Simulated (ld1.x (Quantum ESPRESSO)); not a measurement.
# Strontium: generating and testing a PAW potential, part 2 of 2

Task: generate the file, and judge it by its errors in other configurations, its logarithmic derivatives, its ghosts and its cutoff.

ld1.x (Quantum ESPRESSO) 7.5; LDA (PW92), scalar-relativistic. Step numbers count through all parts.

## Step 3: Configuration tests

Sr.test.in

```
 &input
   title='Sr', zed=38., rel=1, dft='PW', iswitch=2,
   config='[Kr] 4d0 4f-2 5s2 5p0'
 /
 &test
   file_pseudo='Sr.UPF', nconf=10,
   configts(1)='4s2 4p6 4d0 5s2 5p0',
   configts(2)='4s2 4p6 4d0 5s1 5p0',
   configts(3)='4s2 4p6 4d0 5s0 5p0',
   configts(4)='4s2 4p6 4d0 5s1.5 5p0',
   configts(5)='4s2 4p5 4d0 5s2 5p0',
   configts(6)='4s2 4p6 4d0 5s1 5p1',
   configts(7)='4s2 4p6 4d0 5s0 5p2',
   configts(8)='4s2 4p6 4d0 5s0 5p1',
   configts(9)='4s2 4p6 4d0 5s1 5p0', lsdts(9)=1,
   configts(10)='4s2 4p6 4d0 5s1.5 5p0', lsdts(10)=1
 /
```

Command:

```sh
$ ld1.x < Sr.test.in > Sr.test.out
```

Sr.test.out, the pseudopotential blocks, each with the warnings that came before it:

```text
     ---------------------- Testing the pseudopotential ----------------------

     Sr
     scalar relativistic calculation

     atomic number is 38.00   valence charge is 10.00
     dft =SLA  PW   NOGX NOGC   lsd =0 sic =0 latt =0  beta=0.20 tr2=1.0E-14
     mesh =1221 r(mesh) = 100.72700 xmin = -7.00 dx = 0.01250

     n l     nl             e AE (Ry)        e PS (Ry)    De AE-PS (Ry)
     1 0     4S   1( 2.00)       -3.00747       -3.00743       -0.00004
     2 1     4P   1( 6.00)       -1.68017       -1.68014       -0.00003
     3 2     4D   1( 0.00)       -0.10307       -0.10306       -0.00001
     2 0     5S   1( 2.00)       -0.26764       -0.26763       -0.00001
     3 1     5P   1( 0.00)       -0.09692       -0.09692       -0.00000

     eps = 6.2E-15  iter =  4

     Etot =   -6351.631589 Ry,   -3175.815794 Ha,  -86418.350225 eV
     Etotps =  -252.649610 Ry,    -126.324805 Ha,   -3437.473058 eV

     Ekin =      94.896312 Ry,      47.448156 Ha,    1291.130099 eV
     Encl =    -192.720886 Ry,     -96.360443 Ha,   -2622.101237 eV
     Ehrt =      47.565981 Ry,      23.782990 Ha,     647.168135 eV
     Ecxc =    -202.391016 Ry,    -101.195508 Ha,   -2753.670055 eV

     ---------------------- End of pseudopotential test ----------------------

     ---------------------- Testing the pseudopotential ----------------------

     Sr
     scalar relativistic calculation

     atomic number is 38.00   valence charge is 10.00
     dft =SLA  PW   NOGX NOGC   lsd =0 sic =0 latt =0  beta=0.20 tr2=1.0E-14
     mesh =1221 r(mesh) = 100.72700 xmin = -7.00 dx = 0.01250

     n l     nl             e AE (Ry)        e PS (Ry)    De AE-PS (Ry)
     1 0     4S   1( 2.00)       -3.47852       -3.47812       -0.00040
     2 1     4P   1( 6.00)       -2.14768       -2.14722       -0.00046
     3 2     4D   1( 0.00)       -0.51391       -0.51390       -0.00001
     2 0     5S   1( 1.00)       -0.63079       -0.63075       -0.00004
     3 1     5P   1( 0.00)       -0.40826       -0.40834        0.00008

     eps = 3.3E-17  iter =  9

     Etot =   -6351.186278 Ry,   -3175.593139 Ha,  -86412.291465 eV
     Etotps =  -252.204292 Ry,    -126.102146 Ha,   -3431.414206 eV
     dEtot_ae =       0.445311 Ry
     dEtot_ps =       0.445317 Ry,   Delta E=      -0.000007 Ry

     Ekin =      94.409813 Ry,      47.204906 Ha,    1284.510937 eV
     Encl =    -187.725698 Ry,     -93.862849 Ha,   -2554.138243 eV
     Ehrt =      43.192250 Ry,      21.596125 Ha,     587.660502 eV
     Ecxc =    -202.080657 Ry,    -101.040328 Ha,   -2749.447402 eV

     ---------------------- End of pseudopotential test ----------------------

     ---------------------- Testing the pseudopotential ----------------------

     Sr
     scalar relativistic calculation

     atomic number is 38.00   valence charge is 10.00
     dft =SLA  PW   NOGX NOGC   lsd =0 sic =0 latt =0  beta=0.20 tr2=1.0E-14
     mesh =1221 r(mesh) = 100.72700 xmin = -7.00 dx = 0.01250

     n l     nl             e AE (Ry)        e PS (Ry)    De AE-PS (Ry)
     1 0     4S   1( 2.00)       -4.03215       -4.03188       -0.00027
     2 1     4P   1( 6.00)       -2.69418       -2.69377       -0.00041
     3 2     4D   1( 0.00)       -0.98459       -0.98374       -0.00085
     2 0     5S   1( 0.00)       -0.99624       -0.99641        0.00017
     3 1     5P   1( 0.00)       -0.71087       -0.71150        0.00064

     eps = 1.1E-15  iter =  9

     Etot =   -6350.364827 Ry,   -3175.182414 Ha,  -86401.115058 eV
     Etotps =  -251.382787 Ry,    -125.691394 Ha,   -3420.237059 eV
     dEtot_ae =       1.266761 Ry
     dEtot_ps =       1.266823 Ry,   Delta E=      -0.000061 Ry

     Ekin =      93.480226 Ry,      46.740113 Ha,    1271.863265 eV
     Encl =    -181.633064 Ry,     -90.816532 Ha,   -2471.243735 eV
     Ehrt =      38.524530 Ry,      19.262265 Ha,     524.152933 eV
     Ecxc =    -201.754479 Ry,    -100.877239 Ha,   -2745.009522 eV

     ---------------------- End of pseudopotential test ----------------------

     ---------------------- Testing the pseudopotential ----------------------

     Sr
     scalar relativistic calculation

     atomic number is 38.00   valence charge is 10.00
     dft =SLA  PW   NOGX NOGC   lsd =0 sic =0 latt =0  beta=0.20 tr2=1.0E-14
     mesh =1221 r(mesh) = 100.72700 xmin = -7.00 dx = 0.01250

     n l     nl             e AE (Ry)        e PS (Ry)    De AE-PS (Ry)
     1 0     4S   1( 2.00)       -3.23118       -3.23097       -0.00021
     2 1     4P   1( 6.00)       -1.90248       -1.90225       -0.00024
     3 2     4D   1( 0.00)       -0.29809       -0.29811        0.00002
     2 0     5S   1( 1.50)       -0.44340       -0.44337       -0.00002
     3 1     5P   1( 0.00)       -0.24619       -0.24621        0.00002

     eps = 4.8E-15  iter =  8

     Etot =   -6351.454427 Ry,   -3175.727213 Ha,  -86415.939818 eV
     Etotps =  -252.472445 Ry,    -126.236222 Ha,   -3435.062606 eV
     dEtot_ae =       0.177162 Ry
     dEtot_ps =       0.177165 Ry,   Delta E=      -0.000003 Ry

     Ekin =      94.706388 Ry,      47.353194 Ha,    1288.546050 eV
     Encl =    -190.373304 Ry,     -95.186652 Ha,   -2590.160752 eV
     Ehrt =      45.436062 Ry,      22.718031 Ha,     618.189112 eV
     Ecxc =    -202.241590 Ry,    -101.120795 Ha,   -2751.637016 eV

     ---------------------- End of pseudopotential test ----------------------

     Warning: n=1, l=0 expected 0 nodes, found 1
     ---------------------- Testing the pseudopotential ----------------------

     Sr
     scalar relativistic calculation

     atomic number is 38.00   valence charge is 10.00
     dft =SLA  PW   NOGX NOGC   lsd =0 sic =0 latt =0  beta=0.20 tr2=1.0E-14
     mesh =1221 r(mesh) = 100.72700 xmin = -7.00 dx = 0.01250

     n l     nl             e AE (Ry)        e PS (Ry)    De AE-PS (Ry)
     1 0     4S   1( 2.00)       -3.88259       -3.87010       -0.01250  !
     2 1     4P   1( 5.00)       -2.51329       -2.50046       -0.01283  !
     3 2     4D   1( 0.00)       -0.73554       -0.72029       -0.01525  !
     2 0     5S   1( 2.00)       -0.74697       -0.74654       -0.00043
     3 1     5P   1( 0.00)       -0.48689       -0.49119        0.00429

     eps = 1.1E-15  iter = 16

     Etot =   -6349.545320 Ry,   -3174.772660 Ha,  -86389.965090 eV
     Etotps =  -250.568342 Ry,    -125.284171 Ha,   -3409.155974 eV
     dEtot_ae =       2.086269 Ry
     dEtot_ps =       2.081267 Ry,   Delta E=       0.005002 Ry

     Ekin =      91.882619 Ry,      45.941309 Ha,    1250.126716 eV
     Encl =    -181.142144 Ry,     -90.571072 Ha,   -2464.564419 eV
     Ehrt =      40.142386 Ry,      20.071193 Ha,     546.164984 eV
     Ecxc =    -201.451204 Ry,    -100.725602 Ha,   -2740.883255 eV

     ---------------------- End of pseudopotential test ----------------------

     ---------------------- Testing the pseudopotential ----------------------

     Sr
     scalar relativistic calculation

     atomic number is 38.00   valence charge is 10.00
     dft =SLA  PW   NOGX NOGC   lsd =0 sic =0 latt =0  beta=0.20 tr2=1.0E-14
     mesh =1221 r(mesh) = 100.72700 xmin = -7.00 dx = 0.01250

     n l     nl             e AE (Ry)        e PS (Ry)    De AE-PS (Ry)
     1 0     4S   1( 2.00)       -3.10548       -3.10401       -0.00147
     2 1     4P   1( 6.00)       -1.77605       -1.77455       -0.00150
     3 2     4D   1( 0.00)       -0.17080       -0.16962       -0.00117
     2 0     5S   1( 1.00)       -0.31832       -0.31816       -0.00016
     3 1     5P   1( 1.00)       -0.13736       -0.13740        0.00003

     eps = 6.7E-15  iter = 11

     Etot =   -6351.456017 Ry,   -3175.728008 Ha,  -86415.961451 eV
     Etotps =  -252.474125 Ry,    -126.237062 Ha,   -3435.085464 eV
     dEtot_ae =       0.175572 Ry
     dEtot_ps =       0.175485 Ry,   Delta E=       0.000087 Ry

     Ekin =      94.768703 Ry,      47.384352 Ha,    1289.393895 eV
     Encl =    -191.620339 Ry,     -95.810170 Ha,   -2607.127529 eV
     Ehrt =      46.687160 Ry,      23.343580 Ha,     635.211170 eV
     Ecxc =    -202.309649 Ry,    -101.154824 Ha,   -2752.563000 eV

     ---------------------- End of pseudopotential test ----------------------

     ---------------------- Testing the pseudopotential ----------------------

     Sr
     scalar relativistic calculation

     atomic number is 38.00   valence charge is 10.00
     dft =SLA  PW   NOGX NOGC   lsd =0 sic =0 latt =0  beta=0.20 tr2=1.0E-14
     mesh =1221 r(mesh) = 100.72700 xmin = -7.00 dx = 0.01250

     n l     nl             e AE (Ry)        e PS (Ry)    De AE-PS (Ry)
     1 0     4S   1( 2.00)       -3.19533       -3.19156       -0.00377
     2 1     4P   1( 6.00)       -1.86349       -1.85968       -0.00380
     3 2     4D   1( 0.00)       -0.23210       -0.22861       -0.00349
     2 0     5S   1( 0.00)       -0.36078       -0.36028       -0.00050
     3 1     5P   1( 2.00)       -0.16941       -0.16940       -0.00002

     eps = 5.2E-15  iter = 11

     Etot =   -6351.269760 Ry,   -3175.634880 Ha,  -86413.427289 eV
     Etotps =  -252.288192 Ry,    -126.144096 Ha,   -3432.555721 eV
     dEtot_ae =       0.361829 Ry
     dEtot_ps =       0.361418 Ry,   Delta E=       0.000412 Ry

     Ekin =      94.650003 Ry,      47.325002 Ha,    1287.778901 eV
     Encl =    -190.604849 Ry,     -95.302425 Ha,   -2593.311086 eV
     Ehrt =      45.914259 Ry,      22.957129 Ha,     624.695315 eV
     Ecxc =    -202.247605 Ry,    -101.123803 Ha,   -2751.718851 eV

     ---------------------- End of pseudopotential test ----------------------

     ---------------------- Testing the pseudopotential ----------------------

     Sr
     scalar relativistic calculation

     atomic number is 38.00   valence charge is 10.00
     dft =SLA  PW   NOGX NOGC   lsd =0 sic =0 latt =0  beta=0.20 tr2=1.0E-14
     mesh =1221 r(mesh) = 100.72700 xmin = -7.00 dx = 0.01250

     n l     nl             e AE (Ry)        e PS (Ry)    De AE-PS (Ry)
     1 0     4S   1( 2.00)       -3.56921       -3.56613       -0.00307
     2 1     4P   1( 6.00)       -2.23562       -2.23247       -0.00314
     3 2     4D   1( 0.00)       -0.57882       -0.57564       -0.00318
     2 0     5S   1( 0.00)       -0.67671       -0.67633       -0.00038
     3 1     5P   1( 1.00)       -0.45163       -0.45179        0.00017

     eps = 7.8E-15  iter = 11

     Etot =   -6350.962881 Ry,   -3175.481441 Ha,  -86409.251995 eV
     Etotps =  -251.981228 Ry,    -125.990614 Ha,   -3428.379260 eV
     dEtot_ae =       0.668708 Ry
     dEtot_ps =       0.668382 Ry,   Delta E=       0.000326 Ry

     Ekin =      94.278762 Ry,      47.139381 Ha,    1282.727901 eV
     Encl =    -186.690952 Ry,     -93.345476 Ha,   -2540.059798 eV
     Ehrt =      42.439811 Ry,      21.219906 Ha,     577.423047 eV
     Ecxc =    -202.008849 Ry,    -101.004425 Ha,   -2748.470410 eV

     ---------------------- End of pseudopotential test ----------------------

     ---------------------- Testing the pseudopotential ----------------------

     Sr
     scalar relativistic calculation

     atomic number is 38.00   valence charge is 10.00
     dft =SLA  PW   NOGX NOGC   lsd =1 sic =0 latt =0  beta=0.20 tr2=1.0E-14
     mesh =1221 r(mesh) = 100.72700 xmin = -7.00 dx = 0.01250

     n l     nl             e AE (Ry)        e PS (Ry)    De AE-PS (Ry)
     1 0     4S   1( 1.00)       -3.47854       -3.47813       -0.00041
     2 1     4P   1( 3.00)       -2.14933       -2.14893       -0.00040
     3 2     4D   1( 0.00)       -0.52757       -0.52773        0.00016
     2 0     5S   1( 1.00)       -0.65181       -0.65177       -0.00004
     3 1     5P   1( 0.00)       -0.42536       -0.42539        0.00004
     1 0     4S   2( 1.00)       -3.47284       -3.47251       -0.00033
     2 1     4P   2( 3.00)       -2.14027       -2.13983       -0.00044
     3 2     4D   2( 0.00)       -0.49015       -0.48987       -0.00028
     2 0     5S   2( 0.00)       -0.59428       -0.59425       -0.00003
     3 1     5P   2( 0.00)       -0.37574       -0.37585        0.00011

     eps = 1.9E-15  iter = 11

     Etot =   -6351.199903 Ry,   -3175.599952 Ha,  -86412.476844 eV
     Etotps =  -252.217920 Ry,    -126.108960 Ha,   -3431.599617 eV
     dEtot_ae =       0.431685 Ry
     dEtot_ps =       0.431690 Ry,   Delta E=      -0.000004 Ry

     Ekin =      94.436953 Ry,      47.218476 Ha,    1284.880198 eV
     Encl =    -187.771716 Ry,     -93.885858 Ha,   -2554.764339 eV
     Ehrt =      43.214968 Ry,      21.607484 Ha,     587.969596 eV
     Ecxc =    -202.098125 Ry,    -101.049063 Ha,   -2749.685072 eV

     ---------------------- End of pseudopotential test ----------------------

     ---------------------- Testing the pseudopotential ----------------------

     Sr
     scalar relativistic calculation

     atomic number is 38.00   valence charge is 10.00
     dft =SLA  PW   NOGX NOGC   lsd =1 sic =0 latt =0  beta=0.20 tr2=1.0E-14
     mesh =1221 r(mesh) = 100.72700 xmin = -7.00 dx = 0.01250

     n l     nl             e AE (Ry)        e PS (Ry)    De AE-PS (Ry)
     1 0     4S   1( 1.00)       -3.23177       -3.23155       -0.00022
     2 1     4P   1( 3.00)       -1.90376       -1.90354       -0.00023
     3 2     4D   1( 0.00)       -0.30493       -0.30497        0.00003
     2 0     5S   1( 1.00)       -0.45314       -0.45312       -0.00002
     3 1     5P   1( 0.00)       -0.25377       -0.25379        0.00001
     1 0     4S   2( 1.00)       -3.22928       -3.22908       -0.00020
     2 1     4P   2( 3.00)       -1.89990       -1.89966       -0.00023
     3 2     4D   2( 0.00)       -0.28953       -0.28954        0.00001
     2 0     5S   2( 0.50)       -0.43156       -0.43154       -0.00002
     3 1     5P   2( 0.00)       -0.23687       -0.23689        0.00002

     eps = 7.1E-15  iter =  8

     Etot =   -6351.457110 Ry,   -3175.728555 Ha,  -86415.976323 eV
     Etotps =  -252.475120 Ry,    -126.237560 Ha,   -3435.099010 eV
     dEtot_ae =       0.174479 Ry
     dEtot_ps =       0.174489 Ry,   Delta E=      -0.000011 Ry

     Ekin =      94.711453 Ry,      47.355727 Ha,    1288.614967 eV
     Encl =    -190.383038 Ry,     -95.191519 Ha,   -2590.293191 eV
     Ehrt =      45.441562 Ry,      22.720781 Ha,     618.263953 eV
     Ecxc =    -202.245098 Ry,    -101.122549 Ha,   -2751.684740 eV

     ---------------------- End of pseudopotential test ----------------------
```

Excitation and ionisation energies from 4s2 4p6 4d0 5s2 5p0, with the error of the potential. Spin-polarised rows fill open shells by Hund's rule and count from the unpolarised reference. A star marks tests that logged a warning.

| valence configuration | charge | ΔE all-electron (eV) | error AE − PS (meV) |
| --- | --- | --- | --- |
| 4s2 4p6 4d0 5s1 5p0 | +1 | 6.059 | -0.1 |
| 4s2 4p6 4d0 5s0 5p0 | +2 | 17.235 | -0.8 |
| 4s2 4p6 4d0 5s1.5 5p0 | +0.5 | 2.410 | 0.0 |
| 4s2 4p5 4d0 5s2 5p0 * | +1 | 28.385 | +68 |
| 4s2 4p6 4d0 5s1 5p1 | 0 | 2.389 | +1.2 |
| 4s2 4p6 4d0 5s0 5p2 | 0 | 4.923 | +5.6 |
| 4s2 4p6 4d0 5s0 5p1 | +1 | 9.098 | +4.4 |
| 4s2 4p6 4d0 5s1 5p0 (spin-polarised) | +1 | 5.873 | -0.1 |
| 4s2 4p6 4d0 5s1.5 5p0 (spin-polarised) | +0.5 | 2.374 | -0.1 |

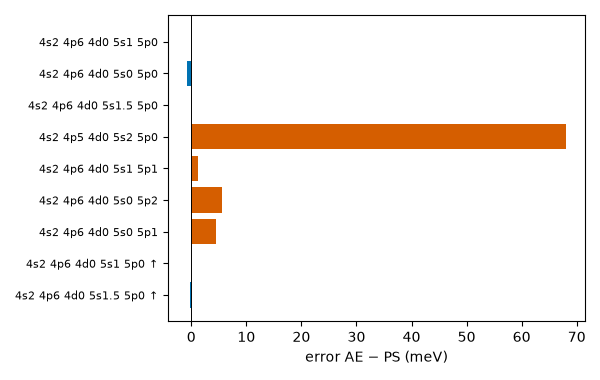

Error of the potential in each test configuration; ↑ marks spin-polarised tests.

## Step 4: Logarithmic derivatives

Taken from the files of the generation run. The phase is arctan(r·u′/u) with u = r·R, unwrapped, with energies in Ry. A pole is an energy at which the radial function vanishes at the test radius. The pseudo phase is shifted by a multiple of π to meet the all-electron one at the reference energy. Levels narrower than the energy grid can be missing from the poles. The last column is the largest difference on the grid between −1 and +1 Ry.

| channel | radius (bohr) | reference (Ry) | poles AE | poles PS | window around the reference with phases within 0.05 rad (Ry) | largest difference near zero (rad) |
| --- | --- | --- | --- | --- | --- | --- |
| s | 4.68 | -0.27 | -3.01, 0.15, 2.66 | -3.01, 0.15, 2.57 | below 1.1 | 0.011 |
| p | 4.68 | -0.10 | -1.67, 0.63, 3.27 | -1.67, 0.63, 2.96 | below 1.5 | 0.004 |
| d | 4.68 | -0.10 | 0.04, 1.66, 4.47 | 0.04, 1.66, 4.77 | below 2.7 | 0.014 |
| f | 4.68 | 0.40 | 1.24, 3.09 | 1.25, 3.51 | below 1.7 | 0.003 |

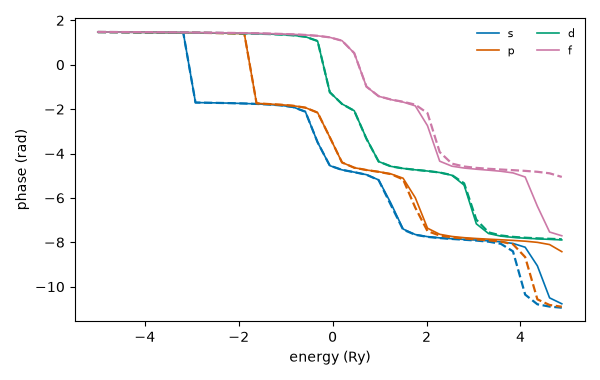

Phases by channel: all-electron solid, pseudo dashed.

## Step 5: Cutoff and ghost test in a Bessel basis

This step uses the generator's waves and projectors in a separate script. Basis: spherical Bessel functions vanishing at 20 bohr, q² up to the cutoff; potential fixed at the reference.

All-electron valence levels (Ry): 4s -3.0075, 5s -0.2676, 4p -1.6802, 5p -0.0969, 4d -0.1031. The lowest levels of each channel (Ry) by cutoff; the last column sums, over occupied levels, occupation times the distance from the level at 400 Ry. A positive value at high cutoff is not a bound level.

```
cutoff (Ry)     s #1     s #2     p #1     p #2     d #1    f #1  Σ f·Δε (mRy)
          8  -2.9954  -0.2529  -1.6666  -0.0809  -0.1030  0.0933         135.1
         10  -3.0045  -0.2583  -1.6766  -0.0840  -0.1031  0.0933          46.3
         15  -3.0072  -0.2653  -1.6799  -0.0934  -0.1031  0.0933           7.0
         18  -3.0073  -0.2672  -1.6800  -0.0960  -0.1031  0.0933           2.5
         21  -3.0074  -0.2675  -1.6801  -0.0967  -0.1031  0.0933           0.9
         25  -3.0074  -0.2676  -1.6802  -0.0968  -0.1031  0.0933           0.3
         30  -3.0074  -0.2676  -1.6802  -0.0968  -0.1031  0.0933           0.2
        400  -3.0075  -0.2676  -1.6802  -0.0969  -0.1031  0.0933           0.0
```

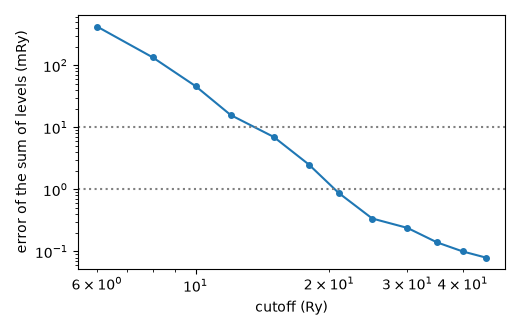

Occupation-weighted error of the valence levels against the cutoff; the dotted lines mark 10 and 1 mRy.

The sum stays within 10 mRy from 15 Ry and within 1 mRy from 21 Ry. The sum leaves out empty levels, which can need more. Ghost test: no level below the all-electron spectrum of its channel (s, p, d, f tested).

## Step 6: Summary of results

The summary covers parts 1 to 2.

```
                                                quantity                                                          value
               cutoffs for 10 and 1 mRy, occupied levels                                                15 Ry and 21 Ry
                                            bound ghosts                                                     none found
         largest test error (AE − PS), unpolarised tests  +68 meV, for 4s2 4p5 4d0 5s2 5p0 (this test logged a warning)
largest phase difference near zero energy, channels read                                                      0.014 rad
         lowest eigenvalue of the overlap (Bessel basis)                                                      0.127 (p)
```

What this shows: The worst unpolarised test, 4s2 4p5 4d0 5s2 5p0, is off by 68 meV on 28.4 eV; by total energies transferability rates as fair. The potential is soft on the atom at that tolerance: the looser tolerance needs 15 Ry. The slowest occupied level is 5s: taken alone it needs 18 Ry to come within 1 mRy, against 12 Ry for 4s. The Bessel-basis test finds no level below the valence levels. Near zero energy the phases of the channels with partial waves agree within 0.014 rad.

The run behind this took 2.5 s of wall time on one thread of Arm Neoverse V1. The machine was shared, so the time is rough.
